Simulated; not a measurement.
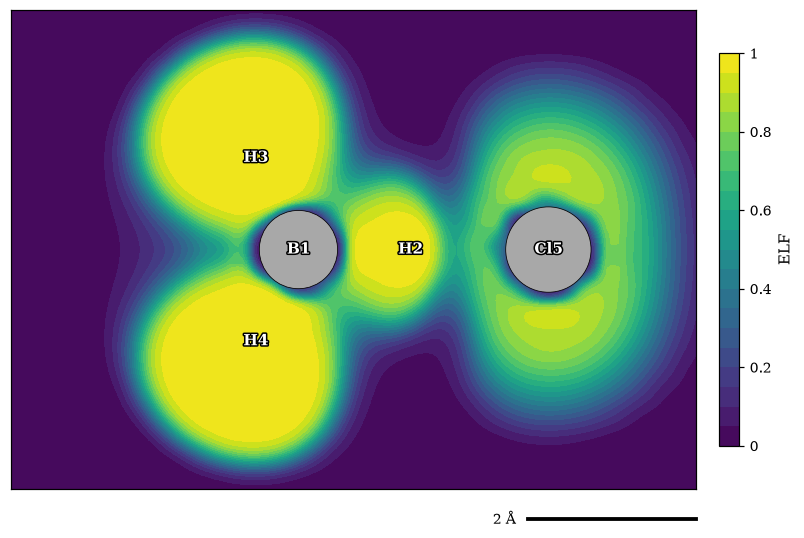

BH$_{3}$···Cl (doublet). ELF on the molecular plane. Grey discs cover the atomic cores.

Theory: UKS PBE-D4/cc-pVDZ.

Input file:

```
crystal:
  periodic: [false, false, false]
  atoms:
    - { symbol: B, position_ang: [0.0, 0.0, -0.363569] }
    - { symbol: H, position_ang: [0.0, 0.0, 2.017213] }
    - { symbol: H, position_ang: [1.118072, 0.0, -0.831558] }
    - { symbol: H, position_ang: [-1.118072, 0.0, -0.831558] }
    - { symbol: Cl, position_ang: [0.0, 0.0, 3.369472] }
magnetization:
  spin_polarized: true
  initial_magnetization: 1
basis:
  gaussian: { orbitals: cc-pVDZ }
hamiltonian:
  xc: pbe
  dispersion: d4
relax:
  f_tol: 0.03
  max_steps: 50
output:
  orbitals: {}
```

Launched as:

```sh
dft run input.yaml --threads 1 --pin off --max-ram 2048MiB --backend cpu --events-out ev --progress --plain --runs-dir out
```

The fields are those of the run's last geometry, not of the input's.

**Interpret the plot.**

Atoms in the plane: B, H and Cl.
Cl5···H2 (1.65 Å): the ELF climbs to about 1 towards the hydrogen, whose own shell it is.
B–H (1.21 Å): the ELF climbs to about 1 towards the hydrogen: a covalent bond by its length.
Cl–H (1.65 Å): the ELF climbs to about 1 towards the hydrogen.

Cost: the PBE-D4/cc-pVDZ relaxation behind this (5 atoms in its input) took 14 s of wall time on one thread of Arm Neoverse V1, with a peak memory of 0.11 GiB. The host was shared, and the program was a development build.
